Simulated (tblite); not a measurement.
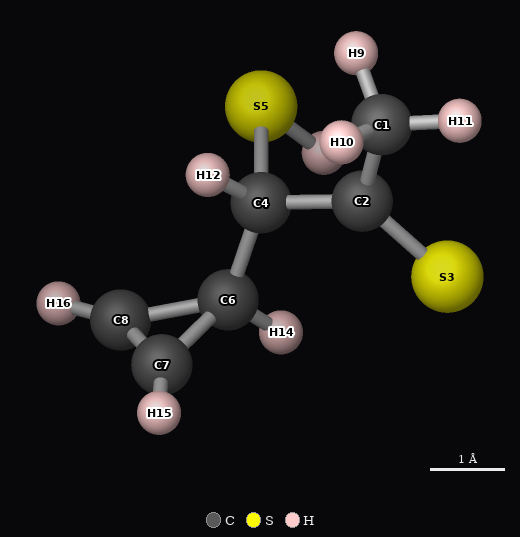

*The input geometry (ball-and-stick view, seen at a tilt; atoms are numbered from 1 in the order of the input).*

Bond lengths as drawn: C–C 1.30 to 1.51 Å, C–H 1.06 to 1.09 Å, C–S 1.63 to 1.86 Å and H–S 1.33 Å.

## Run report: C6H8S2, nudged elastic band

System: C6H8S2.
Method: GFN2-xTB climbing-image nudged elastic band, gas phase (tblite 0.8.0).

### The input
```
{"job": {"kind": "neb", "xc": "GFN2-xTB", "basis": "xTB", "atoms": [4, 3, 5, 7], "turn": 120}, "charge": 0, "multiplicity": 1}
C     -2.323520     0.768401     0.191875
C     -1.262849    -0.220908    -0.142339
S     -1.593369    -1.577827    -0.976647
C      0.108973     0.083413     0.364190
S      0.120360    -0.493052     2.131684
C      1.244942    -0.543224    -0.405776
C      2.006055     0.280610    -1.403927
C      2.627957     0.025232    -0.293286
H     -2.288655     1.017308     1.252548
H     -2.151679     1.689537    -0.368067
H     -3.306525     0.380571    -0.060864
H      0.254673     1.163839     0.456250
H      0.007700    -1.786869     1.841388
H      1.113453    -1.608544    -0.572905
H      1.959876     0.724763    -2.366725
H      3.475009     0.105693     0.341193
```

The first line tells a small driver script what to run in tblite; the rest is the geometry in Å.

Run as:
```bash
OMP_NUM_THREADS=1 python <driver script> task.json out
```

### What the program printed
```
image   E - E0 / eV
  0       0.0000
  1       0.0082
  2       0.0270
  3       0.0458
  4       0.0563
  5       0.0568
  6       0.0486
  7       0.0366
  8       0.0285
```

### Key numbers

```csv
quantity,value
outcome,converged
forward barrier,0.057 eV
hardware,"1 CPU thread, shared host"
wall time,13 s
peak memory,0.19 GiB
```

Hardware used: one thread of Intel Xeon at 2.5 GHz. The machine was shared with other jobs.
